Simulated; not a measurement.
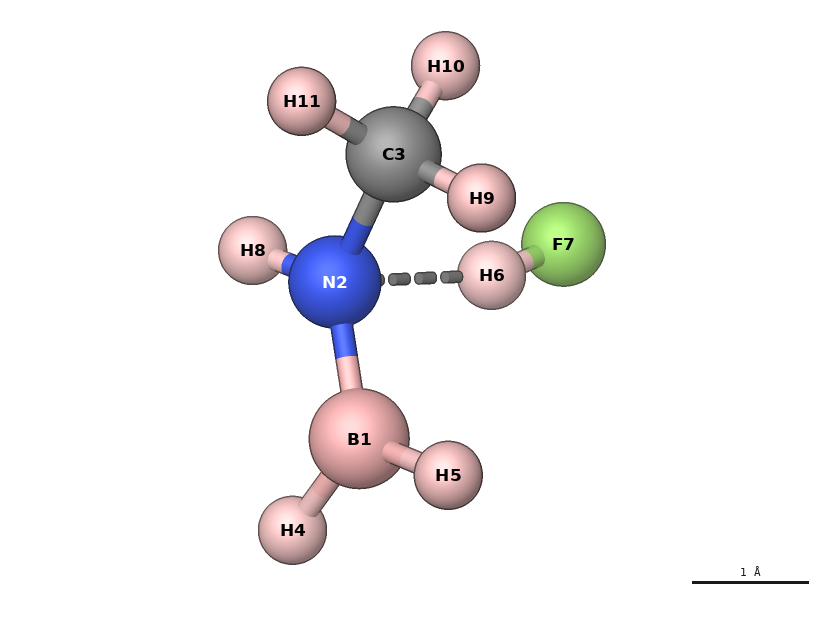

Broken lines mark hydrogen bonds. The computed structure is the end point of a PBE0-D4/def2-TZVP optimisation.

Give donor, acceptor, H···A distance and D–H···A angle of each hydrogen bond.

```json
{"D–H···A": "F7–H6···N2", "D–H (Å)": "0.94", "H···A (Å)": "1.91", "angle (°)": "165", "kind": "intermolecular"}
```

The PBE0-D4/def2-TZVP run behind this (11 atoms in its input) took 54 s of wall time on 4 threads of Intel Xeon at 2.5 GHz. The host was shared, so the time is rough. The program was a development build.
